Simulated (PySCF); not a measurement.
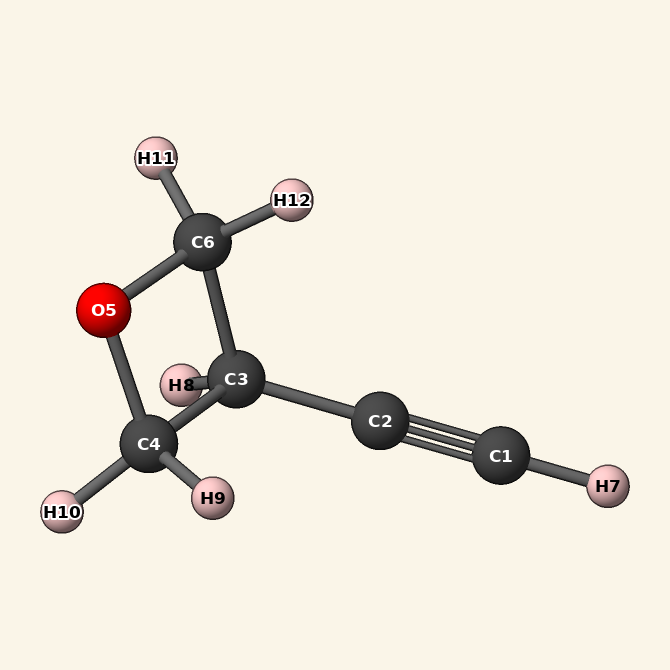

The questions are on isotropic NMR shieldings of the C atoms. The computed structure is the end point of a PBE0-D3(BJ)/def2-SVP optimisation. No frequency run is at hand to confirm it as a minimum. Properties computed with GIAO PBE0/pcSseg-1 NMR shielding, non-relativistic, IEF-PCM benzene (PySCF 2.14.0).

Q: Which C atom is the most shielded (lowest chemical shift)?

A: C3 (157.8 ppm).

Q: Which C atom is the least shielded (highest chemical shift)?

A: C2 (97.6 ppm).

Q: How wide is the range of C shifts?

A: 60.2 ppm.

List the isotropic NMR shieldings of the C atoms.

| atom | σ (ppm) |
| --- | --- |
| C1 | 105.2 |
| C2 | 97.6 |
| C3 | 157.8 |
| C4 | 106.3 |
| C6 | 106.3 |

The PBE0/pcSseg-1 NMR shielding run behind this (12 atoms in its input) took 15 s on one thread (processor not recorded).
